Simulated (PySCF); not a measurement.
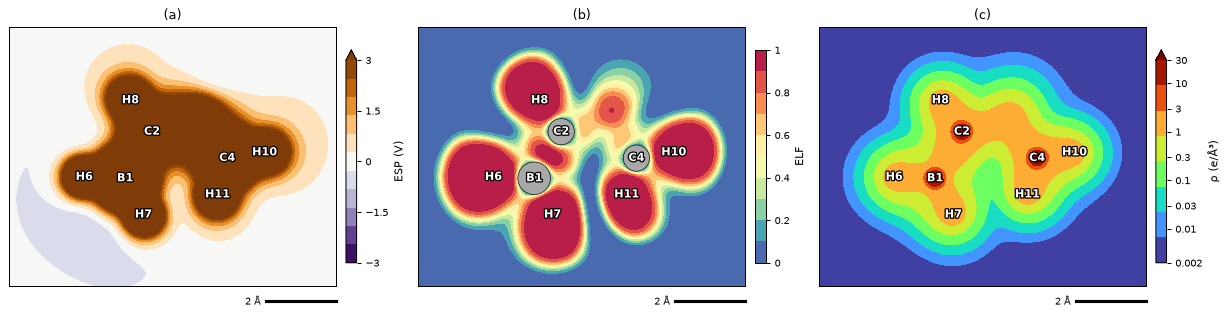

The picture shows: C4H7B. (a) molecular electrostatic potential; (b) ELF; (c) total electron density on the plane of atoms C2, B1 and H6. Grey discs cover the atomic cores in the ELF map.

Geometry: GFN2-xTB.

The calculation used PBE0/def2-SVPD, SCF density, gas phase in PySCF 2.14.0.

```tsv
atom	x (Å)	y (Å)	z (Å)
B	1.1352	1.4035	0.1758
C	0.6357	0.0071	0.6096
C	-0.8238	-0.4351	0.6102
C	-1.0910	-0.3017	-0.8547
C	0.0953	-1.0543	-0.3436
H	2.0465	1.8682	0.7448
H	0.6475	2.0135	-0.6925
H	1.1874	-0.4485	1.4348
H	-1.4263	-0.7752	1.4249
H	-1.9067	-0.8877	-1.2623
H	-0.9573	0.6517	-1.3441
H	0.4588	-2.0423	-0.5291
```

Q: Interpret the plot.

A: Atoms in the plane: B, C and H. C–B (1.55 Å): the density is about 1.5 e/Å³ at the midpoint; the ELF peaks at about 1 between the atoms, as expected for a covalent bond. C–H (1.09 Å): the density is about 1.9 e/Å³ at the midpoint; the ELF climbs to about 1 towards the hydrogen, as it does in any bond to H; a covalent bond by its length. B–H (1.17 Å): the density is about 1.3 e/Å³ at the midpoint; the ELF climbs to about 1 towards the hydrogen (an ordinary covalent bond to hydrogen). Outside the dense part of the molecule the potential is most negative (−0.6 V) near H6.

The TDDFT PBE0/def2-SVPD run behind this (12 atoms in its input) took 16 s on one thread of Arm Neoverse V2, with a peak memory of 0.64 GiB. The host was shared with other jobs.
